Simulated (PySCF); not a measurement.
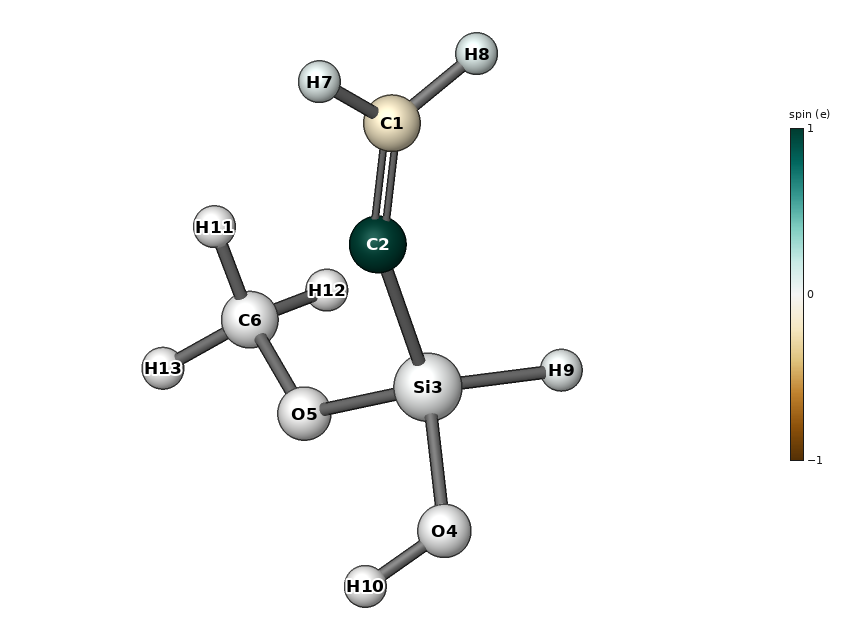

Atoms are coloured by their Mulliken spin populations. Charge 0, doublet. Computed geometry: GFN2-xTB optimisation. No frequency run is at hand to confirm it as a minimum. Level of theory: UKS B3LYP, pcH-1 on C H O Si, non-relativistic (PySCF 2.14.0).

List the Mulliken spin populations.

| atom | value (e) |
| --- | --- |
| C1 | −0.18 |
| C2 | 0.98 |
| Si3 | 0.01 |
| O4 | 0.00 |
| O5 | 0.00 |
| C6 | 0.00 |
| H7 | 0.07 |
| H8 | 0.09 |
| H9 | 0.04 |
| H10 | 0.00 |
| H11 | 0.00 |
| H12 | 0.00 |
| H13 | 0.00 |

Mulliken values depend strongly on the basis set. The geometry is semi-empirical. Around Si such bond lengths and angles can be off by a tenth of an ångström or more and by several degrees, and values that hang on the shape move with them.

Timing: the PySCF run behind this (13 atoms in its input) took 95 s on one thread of AMD EPYC, with a peak memory of 0.87 GiB. The host was shared with other jobs.
